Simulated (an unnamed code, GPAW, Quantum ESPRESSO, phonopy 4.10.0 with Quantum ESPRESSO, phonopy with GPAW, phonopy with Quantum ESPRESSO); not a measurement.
# K3HSe (Pm-3m): converging finite-displacement phonons

Which setting is enough for the force constants of K3HSe (Pm-3m)?

Method: DFT LDA, scalar-relativistic, plane waves, JTH PAW pseudopotentials (first level), in Quantum ESPRESSO 7.5.

The structure was built from a prototype and need not be the compound's stable phase.

**1. Starting point**

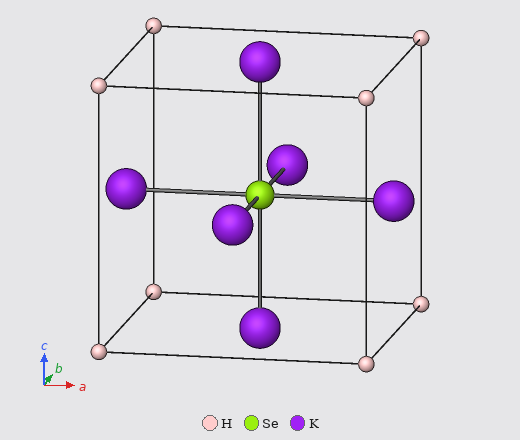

The cell as given, slightly off an axis (hydrogen pink, selenium green, potassium purple). Some periodic images of atoms are drawn too.

Coordinates:

```cif
data_structure
_symmetry_space_group_name_H-M 'Pm-3m'
_symmetry_Int_Tables_number 221
_cell_length_a 6.3840
_cell_length_b 6.3840
_cell_length_c 6.3840
_cell_angle_alpha 90.000
_cell_angle_beta 90.000
_cell_angle_gamma 90.000
_cell_volume 260.18
loop_
_atom_site_label
_atom_site_type_symbol
_atom_site_symmetry_multiplicity
_atom_site_Wyckoff_symbol
_atom_site_fract_x
_atom_site_fract_y
_atom_site_fract_z
_atom_site_occupancy
H1 H 1 a 0.00000 0.00000 0.00000 1
Se1 Se 1 b 0.50000 0.50000 0.50000 1
K1 K 3 c 0.50000 0.50000 0.00000 1
```

**2. A first look**

A cheap run with smearing and empty bands tells whether the crystal has a gap, which sets the smearing width and the k meshes later on.

This step: DFT LDA, scalar-relativistic, plane waves, PAW; PAW set soft_1 (unnamed code).

Contents of input.yaml:

```yaml
crystal:
  lattice:
    - [6.384, 0.0, 0.0]
    - [0.0, 6.384, 0.0]
    - [0.0, 0.0, 6.384]
  atoms:
    - { symbol: H, position: [0.0, 0.0, 0.0] }
    - { symbol: Se, position: [0.5, 0.5, 0.5] }
    - { symbol: K, position: [0.5, 0.5, 0.0] }
    - { symbol: K, position: [0.5, 0.0, 0.5] }
    - { symbol: K, position: [0.0, 0.5, 0.5] }
kpoints:
  mp_grid: { grid: [4, 4, 4] }
hamiltonian:
  xc: lda
  pseudopotentials: { kind: paw, paw: { folder: soft_1 }, xc_functional: pbe }
scf:
  occupations: { method: gaussian, width: 0.1 }
output:
  forces: true
  stress: true
  eigenvalues: true
```

Run with:

```sh
> dft run input.yaml --threads 4 --pin off --max-ram 9216MiB --backend cpu --events-out ev --progress --plain --runs-dir out
```

Numbers of over 12 decimals in the logs are rounded to 6 here.

Output:

```text
Engine: dft, x86_64-unknown-linux-gnu
Pseudopotentials: kind: paw
Pseudopotential: H, paw, valence charge 1, recommended cutoff 420 eV (normal), soft_1/H.paw
Pseudopotential: Se, paw, valence charge 16, recommended cutoff 420 eV (normal), soft_1/Se.paw
Pseudopotential: K, paw, valence charge 9, recommended cutoff 420 eV (normal), soft_1/K.paw
Functional definition: SPW92
  exchange = slater_x
  correlation = pw_c
Crystal: 5 atoms, lattice volume = 260.183 Å³
Basis set: ecut = 420 eV, 5041 PW (Γ)
Bands: 27, of which v1, the nominal top of the filled ones, is band 22 counted from 1 (21 counted from 0)
Symmetry: 48 space group operations
Space group: Pm-3m (ITA 221), of the structure as read, at distance tolerance 6.4e-5 Å
k-points: 10 of 64
Non-local potential: H, projectors of the file, l = 0: 2, l = 1: 1
Non-local potential: Se, projectors of the file, l = 0: 2, l = 1: 2, l = 2: 3, l = 3: 1
[...]
Σ components = -9889.612695   (vs F -9889.612695, Δ=0.00e0)
--- Forces (eV/Å), atoms counted from 1 ---
  atom   1  H     -0.00000000     0.00000000     0.00000000
  atom   2  Se    -0.00000000     0.00000000    -0.00000000
  atom   3  K     -0.00000000    -0.00000000     0.00000000
  atom   4  K      0.00000000    -0.00000000     0.00000000
  atom   5  K      0.00000000     0.00000000     0.00000000
  max |Σ_I F_I| component: 3.36e-29 eV/Å
--- Stress (GPa, compression-positive) ---
       -1.504067      -0.000000       0.000000
       -0.000000      -1.504067       0.000000
        0.000000       0.000000      -1.504067
  P = ⅓ Tr σ = -1.5041 GPa (-15.041 kbar)
--- Band table (eV; the first three rows and the last of 10) ---
  k-point 0: bands = [... 18 lower, -0.3492, -0.3492, -0.3492, -0.1849, 2.4505, 3.6665, 3.6665, 4.4439]
  k-point 1: bands = [... 18 lower, -0.7405, -0.3669, -0.3669, 0.0749, 2.2652, 3.5000, 3.9432, 4.2191]
  k-point 2: bands = [... 18 lower, -1.0060, -0.3844, -0.3844, 0.2782, 1.9371, 3.5871, 4.0976, 4.0976]
  k-point 9: bands = [... 18 lower, -0.9830, -0.9830, -0.9830, 0.3429, 3.2478, 3.2478, 3.2478, 4.3261]
[key lines of the parts left out:]
SCF converged after 9 iterations
Free energy (F): -9889.612695 eV
Fermi energy:    1.136615 eV
```

Wall time 2.1 s (4 threads of Intel Xeon at 2.70GHz, shared host); peak memory 0.53 GiB.

Worked out from the results:

```yaml
pressure: -1.504 GPa
gap_on_the_k_mesh: 1.594 eV
volume_per_atom: 52.04 Å³
```

A gap of 1.6 eV opens on this mesh, so the crystal is taken as an insulator; the start stands at -1.5 GPa.

**3. The level's own cell, Quantum ESPRESSO LDA**

A level has its own equilibrium cell, which is sought here; levels that aren't relaxed below take the first one's cell. Plane waves with JTH PAW potentials: the basis doesn't move with the atoms and converges with the cutoff.

This step: DFT LDA, scalar-relativistic, plane waves, JTH PAW pseudopotentials (Quantum ESPRESSO 7.5).

Contents of relax.py:

```python
import os
import numpy as np
from ase.io import read, write
from ase.calculators.espresso import Espresso, EspressoProfile
from ase.constraints import FixSymmetry
from ase.optimize import BFGS
from ase.filters import FrechetCellFilter

def calculator(label):
    return Espresso(profile=EspressoProfile(command='mpirun -n 4 pw.x -nk 4', pseudo_dir=os.path.abspath('pseudo')), directory=label,
                    pseudopotentials={'H': 'H.upf', 'Se': 'Se.upf', 'K': 'K.upf'}, kpts=(4, 4, 4),
                    input_data=dict(ecutwfc=54.0, ecutrho=270.0, occupations='smearing', smearing='gaussian', degauss=0.002, conv_thr=1e-10,
                                    mixing_beta=0.7, electron_maxstep=200, tprnfor=True, tstress=True, disk_io='none'))

atoms = read('POSCAR')
atoms.set_constraint(FixSymmetry(atoms, symprec=1e-3))
atoms.calc = calculator('relax')
opt = BFGS(FrechetCellFilter(atoms), trajectory='relax.traj')
if not opt.run(fmax=0.002, steps=80):
    raise RuntimeError('relaxation not converged')
print('cell', atoms.cell.cellpar().round(4), 'volume per atom', round(atoms.get_volume() / len(atoms), 4))
```

Contents of POSCAR:

```
H  Se K 
 1.0000000000000000
     6.3840000000000003    0.0000000000000000    0.0000000000000000
     0.0000000000000000    6.3840000000000003    0.0000000000000000
     0.0000000000000000    0.0000000000000000    6.3840000000000003
 H   Se  K  
   1   1   3
Direct
  0.0000000000000000  0.0000000000000000  0.0000000000000000
  0.5000000000000000  0.5000000000000000  0.5000000000000000
  0.5000000000000000  0.5000000000000000  0.0000000000000000
  0.5000000000000000  0.0000000000000000  0.5000000000000000
  0.0000000000000000  0.5000000000000000  0.5000000000000000
```

Run with:

```sh
> python relax.py
```

Output:

```text
[clock times left out]
Step          Energy          fmax
BFGS:    0    -6990.895581        0.481504
BFGS:    1    -6990.905400        0.472241
BFGS:    2    -6991.097766        0.154876
BFGS:    3    -6991.115216        0.038089
BFGS:    4    -6991.116316        0.002214
BFGS:    5    -6991.116315        0.000040
cell [ 6.0288  6.0288  6.0288 90.     90.     90.    ] volume per atom 43.8241
```

The steps of the relaxation:

| step | energy less that of the first step (eV) | volume (Å³) |
| --- | --- | --- |
| 1 | 0.0000 | 260.18 |
| 2 | -0.0098 | 259.11 |
| 3 | -0.2022 | 229.81 |
| 4 | -0.2196 | 216.74 |
| 5 | -0.2207 | 219.26 |
| 6 | -0.2207 | 219.12 |

| conventional cell, symmetrised | before | after | change |
| --- | --- | --- | --- |
| a (Å) | 6.384 | 6.029 | -5.6 % |
| b (Å) | 6.384 | 6.029 | -5.6 % |
| c (Å) | 6.384 | 6.029 | -5.6 % |
| volume (Å³/atom) | 52.04 | 43.82 | -15.8 % |

Final coordinates:

```
H Se K
1.0
     6.02875    0.00000    0.00000
     0.00000    6.02875    0.00000
     0.00000    0.00000    6.02875
H Se K
1 1 3
Direct
  0.00000 0.00000 0.00000
  0.50000 0.50000 0.50000
  0.50000 0.50000 0.00000
  0.50000 0.00000 0.50000
  0.00000 0.50000 0.50000
```

Numbers from this step:

| Item | Value |
| --- | --- |
| volume per atom | 43.82 Å³ |

The cutoff is raised for this step, since the stress converges more slowly than the forces and a low one would shrink the cell.

**4. Forces on displaced atoms, Quantum ESPRESSO LDA (own cell)**

At the zone centre all cells move alike, so single atoms of the unit cell are moved, by 0.02 Å along the few directions that symmetry leaves unlike. A plane-wave run of another program serves as the yardstick of the series.

Contents of forces.py:

```python
import os
import numpy as np
from ase.io import read, write
from ase.calculators.espresso import Espresso, EspressoProfile
from glob import glob

def calculator(label):
    return Espresso(profile=EspressoProfile(command='mpirun -n 4 pw.x -nk 4', pseudo_dir=os.path.abspath('pseudo')), directory=label,
                    pseudopotentials={'H': 'H.upf', 'Se': 'Se.upf', 'K': 'K.upf'}, kpts=(4, 4, 4),
                    input_data=dict(ecutwfc=40.0, ecutrho=200.0, occupations='smearing', smearing='gaussian', degauss=0.002, conv_thr=1e-10,
                                    mixing_beta=0.7, electron_maxstep=200, tprnfor=True, tstress=False, disk_io='none'))

forces = []
for name in sorted(glob('POSCAR-*')):
    atoms = read(name, format='vasp')
    atoms.calc = calculator(name.replace('POSCAR', 'disp'))
    forces.append(atoms.get_forces())
    print(name, 'energy', round(atoms.get_potential_energy(), 6), 'eV  largest force', round(float(abs(forces[-1]).max()), 5), 'eV/A', flush=True)
np.save('forces.npy', np.array(forces))
```

Contents of POSCAR:

```
H  Se K 
 1.0000000000000000
     6.0287534000000020    0.0000000000000000    0.0000000000000000
     0.0000000000000000    6.0287534000000020    0.0000000000000000
     0.0000000000000000    0.0000000000000000    6.0287534000000020
 H   Se  K  
   1   1   3
Direct
  0.0000000000000000  0.0000000000000000  0.0000000000000000
  0.5000000000000000  0.5000000000000000  0.5000000000000000
  0.5000000000000000  0.5000000000000000  0.0000000000000000
  0.5000000000000000  0.0000000000000000  0.5000000000000000
  0.0000000000000000  0.5000000000000000  0.5000000000000000
```

Contents of displace.py:

```python
import phonopy
from phonopy.interface.calculator import read_crystal_structure, write_supercells_with_displacements

cell, info = read_crystal_structure('POSCAR', interface_mode='vasp')
ph = phonopy.Phonopy(cell, supercell_matrix=[1, 1, 1], primitive_matrix='P')
ph.generate_displacements(distance=0.02)
write_supercells_with_displacements('vasp', ph.supercell, ph.supercells_with_displacements)
ph.save('phonopy_disp.yaml')
print(len(ph.supercells_with_displacements), 'displaced supercells of', len(ph.supercell), 'atoms')
```

Run with:

```sh
> python displace.py
> python forces.py
```

Output:

```text
POSCAR-001 energy -6991.1073 eV  largest force 0.00677 eV/A
POSCAR-002 energy -6991.10645 eV  largest force 0.08058 eV/A
POSCAR-003 energy -6991.106791 eV  largest force 0.06685 eV/A
```

The largest force components lie between 0.0068 and 0.081 eV/Å. The forces are taken at 40 Ry, well under the cutoff of the relaxation, so they carry a larger basis error.

**5. From forces to phonons, Quantum ESPRESSO LDA (own cell)**

Forces over shifts give the constants, symmetry fills in the rest, and the drift of the forces is removed so that the acoustic modes vanish at Γ.

Contents of phonons.py:

```python
import numpy as np
import phonopy

ph = phonopy.load('phonopy_disp.yaml', produce_fc=False, is_nac=False)
f = np.load('forces.npy')
ph.forces = f - f.mean(axis=1, keepdims=True)
ph.produce_force_constants()
ph.symmetrize_force_constants()
ph.run_qpoints([[0, 0, 0]])
print('THz', np.round(ph.qpoints.frequencies[0], 3))
ph.set_irreps([0, 0, 0], degeneracy_tolerance=0.05)
ph.show_irreps()
```

Run with:

```sh
> python phonons.py
```

Output:

```text
THz [-7.778 -7.778 -7.778 -1.062 -1.062 -1.062 -0.    -0.     0.     3.042
  3.042  3.042  6.335  6.335  6.335]

-------------------------------
  Irreducible representations
-------------------------------
q-point: [0. 0. 0.]
Point group: m-3m
Point group at q-point: m-3m

Original rotation matrices:

     1         2         3         4         5         6
 --------  --------  --------  --------  --------  --------
  1  0  0  -1  0  0   0 -1  0   0  1  0  -1  0  0   1  0  0
  0  1  0   0 -1  0   1  0  0  -1  0  0   0 -1  0   0  1  0
  0  0  1   0  0 -1   0  0  1   0  0 -1   0  0  1   0  0 -1

     7         8         9        10        11        12
 --------  --------  --------  --------  --------  --------
  0  1  0   0 -1  0   1  0  0  -1  0  0   0 -1  0   0  1  0
 -1  0  0   1  0  0   0 -1  0   0  1  0  -1  0  0   1  0  0
  0  0  1   0  0 -1   0  0 -1   0  0  1   0  0 -1   0  0  1

    13        14        15        16        17        18
 --------  --------  --------  --------  --------  --------
 -1  0  0   1  0  0   0  1  0   0 -1  0   0  0  1   0  0 -1
  0  1  0   0 -1  0   1  0  0  -1  0  0   1  0  0  -1  0  0
  0  0 -1   0  0  1   0  0 -1   0  0  1   0  1  0   0 -1  0

    19        20        21        22        23        24
 --------  --------  --------  --------  --------  --------
  0  0  1   0  0 -1   0  0  1   0  0 -1   0  0  1   0  0 -1
  0 -1  0   0  1  0  -1  0  0   1  0  0   0  1  0   0 -1  0
  1  0  0  -1  0  0   0 -1  0   0  1  0  -1  0  0   1  0  0

    25        26        27        28        29        30
 --------  --------  --------  --------  --------  --------
  0  0 -1   0  0  1   0  0 -1   0  0  1   0  0 -1   0  0  1
  1  0  0  -1  0  0   0 -1  0   0  1  0  -1  0  0   1  0  0
  0 -1  0   0  1  0  -1  0  0   1  0  0   0  1  0   0 -1  0

    31        32        33        34        35        36
 --------  --------  --------  --------  --------  --------
  0  0 -1   0  0  1   0  1  0   0 -1  0   1  0  0  -1  0  0
[...]
37        38        39        40        41        42
 --------  --------  --------  --------  --------  --------
[...]
43        44        45        46        47        48
 --------  --------  --------  --------  --------  --------
[...]
Transformation matrix:

 1.000  0.000  0.000
 0.000  1.000  0.000
 0.000  0.000  1.000

Rotation matrices after transformation matrix:

     E         i        C4        S4       C4^2       sgh
 --------  --------  --------  --------  --------  --------
[...]
C4        S4       C4^2       sgh       C2        sgd
 --------  --------  --------  --------  --------  --------
[...]
C4^2       sgh       C2        sgd       C3        S6
 --------  --------  --------  --------  --------  --------
[...]
C2        sgd       C3        S6        C4        S4
 --------  --------  --------  --------  --------  --------
[...]
C3        S6        C2        sgd       C3        S6
 --------  --------  --------  --------  --------  --------
[...]
C4        S4        C3        S6        C4        S4
 --------  --------  --------  --------  --------  --------
[...]
0  1  0   0 -1  0   0  0  1   0  0 -1   0  0  1   0  0 -1
  1  0  0  -1  0  0   1  0  0  -1  0  0   0 -1  0   0  1  0

    C3        S6        C2        sgd       C3        S6
 --------  --------  --------  --------  --------  --------
  0 -1  0   0  1  0  -1  0  0   1  0  0   0 -1  0   0  1  0
  0  0  1   0  0 -1   0  0  1   0  0 -1   0  0 -1   0  0  1
 -1  0  0   1  0  0   0  1  0   0 -1  0   1  0  0  -1  0  0

    C2        sgd       C3        S6        C4        S4
 --------  --------  --------  --------  --------  --------
 -1  0  0   1  0  0   0  1  0   0 -1  0   1  0  0  -1  0  0
  0  0 -1   0  0  1   0  0 -1   0  0  1   0  0 -1   0  0  1
  0 -1  0   0  1  0  -1  0  0   1  0  0   0  1  0   0 -1  0

Character table:

  1 (  -7.778): T1u
    ( 3,   0.0) ( 3, 180.0) ( 1,   0.0) ( 1, 180.0) ( 1, 180.0) ( 1,   0.0)
    ( 1,   0.0) ( 1, 180.0) ( 1, 180.0) ( 1,   0.0) ( 1, 180.0) ( 1,   0.0)
    ( 1, 180.0) ( 1,   0.0) ( 1, 180.0) ( 1,   0.0) ( 0,   0.0) ( 0,   0.0)
    ( 1, 180.0) ( 1,   0.0) ( 0,   0.0) ( 0,   0.0) ( 1,   0.0) ( 1, 180.0)
    ( 0,   0.0) ( 0,   0.0) ( 1, 180.0) ( 1,   0.0) ( 0,   0.0) ( 0,   0.0)
    ( 1,   0.0) ( 1, 180.0) ( 0,   0.0) ( 0,   0.0) ( 1,   0.0) ( 1, 180.0)
    ( 0,   0.0) ( 0,   0.0) ( 1, 180.0) ( 1,   0.0) ( 0,   0.0) ( 0,   0.0)
    ( 1, 180.0) ( 1,   0.0) ( 0,   0.0) ( 0,   0.0) ( 1,   0.0) ( 1, 180.0)

  4 (  -1.062): T2u
    ( 3,   0.0) ( 3, 180.0) ( 1, 180.0) ( 1,   0.0) ( 1, 180.0) ( 1,   0.0)
    ( 1, 180.0) ( 1,   0.0) ( 1, 180.0) ( 1,   0.0) ( 1,   0.0) ( 1, 180.0)
    ( 1, 180.0) ( 1,   0.0) ( 1,   0.0) ( 1, 180.0) ( 0,   0.0) ( 0,   0.0)
    ( 1,   0.0) ( 1, 180.0) ( 0,   0.0) ( 0,   0.0) ( 1, 180.0) ( 1,   0.0)
    ( 0,   0.0) ( 0,   0.0) ( 1,   0.0) ( 1, 180.0) ( 0,   0.0) ( 0,   0.0)
    ( 1, 180.0) ( 1,   0.0) ( 0,   0.0) ( 0,   0.0) ( 1, 180.0) ( 1,   0.0)
    ( 0,   0.0) ( 0,   0.0) ( 1,   0.0) ( 1, 180.0) ( 0,   0.0) ( 0,   0.0)
    ( 1,   0.0) ( 1, 180.0) ( 0,   0.0) ( 0,   0.0) ( 1, 180.0) ( 1,   0.0)

  7 (  -0.000): T1u
[...]
10 (   3.042): T1u
[...]
13 (   6.335): T1u
    ( 3,   0.0) ( 3, 180.0) ( 1,   0.0) ( 1, 180.0) ( 1, 180.0) ( 1,   0.0)
    ( 1,   0.0) ( 1, 180.0) ( 1, 180.0) ( 1,   0.0) ( 1, 180.0) ( 1,   0.0)
    ( 1, 180.0) ( 1,   0.0) ( 1, 180.0) ( 1,   0.0) ( 0,   0.0) ( 0,   0.0)
    ( 1, 180.0) ( 1,   0.0) ( 0,   0.0) ( 0,   0.0) ( 1,   0.0) ( 1, 180.0)
    ( 0,   0.0) ( 0,   0.0) ( 1, 180.0) ( 1,   0.0) ( 0,   0.0) ( 0,   0.0)
    ( 1,   0.0) ( 1, 180.0) ( 0,   0.0) ( 0,   0.0) ( 1,   0.0) ( 1, 180.0)
    ( 0,   0.0) ( 0,   0.0) ( 1, 180.0) ( 1,   0.0) ( 0,   0.0) ( 0,   0.0)
    ( 1, 180.0) ( 1,   0.0) ( 0,   0.0) ( 0,   0.0) ( 1,   0.0) ( 1, 180.0)
```

Numbers from this step:

```yaml
highest_optical_zone_centre_mode_no_lo_to_term: 211.3 cm⁻¹
lowest_optical_zone_centre_mode: -259.4 cm⁻¹
```

No LO-TO term; unit eigenvectors of the mass-weighted matrix. Modes at Γ, with each element's share of the kinetic energy (negative means imaginary):

| mode | frequency (cm⁻¹) | symmetry | H % | Se % | K % |
| --- | --- | --- | --- | --- | --- |
| 1 | -259.4 | T1u | 90 | 1 | 9 |
| 2 | -259.4 | T1u | 90 | 1 | 9 |
| 3 | -259.4 | T1u | 90 | 1 | 9 |
| 4 | -35.4 | T2u | 0 | 0 | 100 |
| 5 | -35.4 | T2u | 0 | 0 | 100 |
| 6 | -35.4 | T2u | 0 | 0 | 100 |
| 7 | 0.0 | T1u | 1 | 40 | 59 |
| 8 | 0.0 | T1u | 1 | 40 | 59 |
| 9 | 0.0 | T1u | 1 | 40 | 59 |
| 10 | 101.5 | T1u | 10 | 33 | 57 |
| 11 | 101.5 | T1u | 10 | 33 | 57 |
| 12 | 101.5 | T1u | 10 | 33 | 57 |
| 13 | 211.3 | T1u | 0 | 25 | 74 |
| 14 | 211.3 | T1u | 0 | 25 | 74 |
| 15 | 211.3 | T1u | 0 | 25 | 74 |

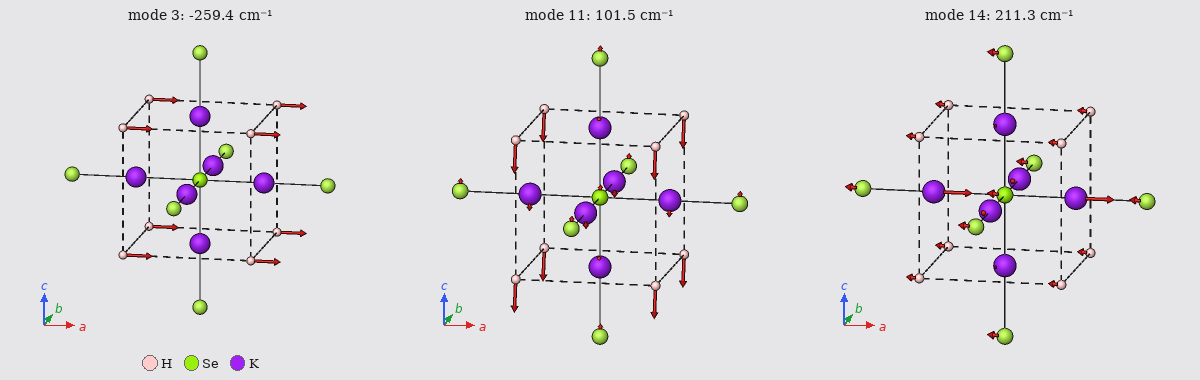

Displacement patterns of modes 3, 11 and 14 at Γ; arrows are exaggerated. Some periodic images of atoms are drawn too.

The lowest optical mode at Γ is imaginary, 259i cm⁻¹.

**6. Displaced cells, shift 0.02 Å**

A small shift can drown in the noise of the forces and a large one picks up anharmonic terms, so the shift is scanned. Plane waves don't move with the atoms and converge with the cutoff; the PAW setups add fixed atomic parts.

This step: DFT LDA, scalar-relativistic, plane waves, GPAW PAW setups (GPAW 26.7.0).

Contents of forces.py:

```python
import os
import numpy as np
from ase.io import read, write
from gpaw import GPAW, PW, FermiDirac
from glob import glob
from ase.parallel import parprint, world

def calculator(label):
    return GPAW(mode=PW(650), xc='LDA', kpts={'size': (4, 4, 4), 'gamma': True}, occupations=FermiDirac(0.01),
                convergence={'forces': 1e-4, 'density': 1e-7}, maxiter=200, txt=label + '.txt')

forces = []
for name in sorted(glob('POSCAR-*')):
    atoms = read(name, format='vasp')
    atoms.calc = calculator(name.replace('POSCAR', 'disp'))
    forces.append(atoms.get_forces())
    parprint(name, 'energy', round(atoms.get_potential_energy(), 6), 'eV  largest force', round(float(abs(forces[-1]).max()), 5), 'eV/A', flush=True)
if world.rank == 0:
    np.save('forces.npy', np.array(forces))
```

POSCAR is that of step 4.

displace.py is that of step 4.

Run with:

```sh
> python displace.py
> mpirun -n 4 gpaw python forces.py
```

Output:

```text
POSCAR-001 energy -13.971306 eV  largest force 0.00678 eV/A
POSCAR-002 energy -13.970467 eV  largest force 0.07957 eV/A
POSCAR-003 energy -13.970803 eV  largest force 0.0659 eV/A
```

The largest force components lie between 0.0068 and 0.080 eV/Å.

(Continued in part 2 of 3.)

[Host names and launcher messages were left out of these logs when they were recorded.]

[Logs are printed without paths, hosts, clocks, repeated set-up lines and the standing remarks that a program may print on its own settings, such as how far it seeks lower states.]

[Hosts, paths, dates, database ids (printed as entryN), source tags and the programs' standing remarks are cut or masked in the printed files.]
